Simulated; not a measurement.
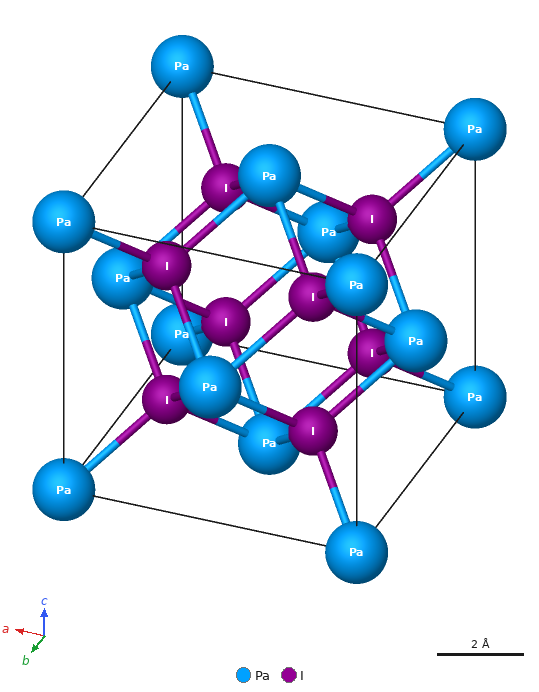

The starting point is crystalline PaI₂ (built on the fluorite type). A ball-and-stick model of the conventional cell (4 times the calculation's cell), seen from a free direction. Lengths and directions refer to the drawn axes.

Theory: DFT PBEsol, scalar-relativistic, plane waves, PAW. Settings: plane-wave cutoff 420 eV; k-point mesh 8 × 8 × 8; occupations gaussian; smearing width 0.05 eV; collinear spin.

The variant: All lengths are scaled by −0.6 % (volume −1.9 %), the atoms keeping their fractional coordinates. No relaxation follows.

The input:
```yaml
crystal:
  lattice:
    - [0.0, 3.6909211712, 3.6909211712]
    - [3.6909211712, 0.0, 3.6909211712]
    - [3.6909211712, 3.6909211712, 0.0]
  atoms:
    - { symbol: Pa, position: [0.0, 0.0, 0.0], spin: 2.07 }
    - { symbol: I, position: [0.25, 0.25, 0.25] }
    - { symbol: I, position: [0.75, 0.75, 0.75] }
basis:
  ecutwfc: 420
  ecutrho_ratio: 4
kpoints:
  mp_grid: { grid: [8, 8, 8] }
hamiltonian:
  xc: pbesol
scf:
  occupations: { method: gaussian, width: 0.05 }
output:
  forces: true
  stress: true
  eigenvalues: true
  populations: true
magnetization:
  spin_polarized: true
```

Run as
```bash
dft run input.yaml --threads 4 --pin off --max-ram 4096MiB --backend cpu --events-out ev --progress --plain --runs-dir out
```

> What is the effect?

Energy change: +2.0 meV per atom. The pressure goes from 0.0 to 1.0 GPa. All forces vanish by symmetry. The absolute magnetisation per cell goes from 2.98 to 2.97 μB (net moment 2.87 and 2.86 μB). Both are metals. Near-neighbour distances before and after: I–Pa 3.217 → 3.196 Å. The space group stays Fm-3m (No. 225).

Cost: of two timed runs behind this (PBEsol single point; inputs of 3 atoms), the shorter took 4.8 s of wall time and the longer 55 s, on 4 threads of Arm Neoverse V1. The hosts were shared, so the times are rough. The program was a development build.
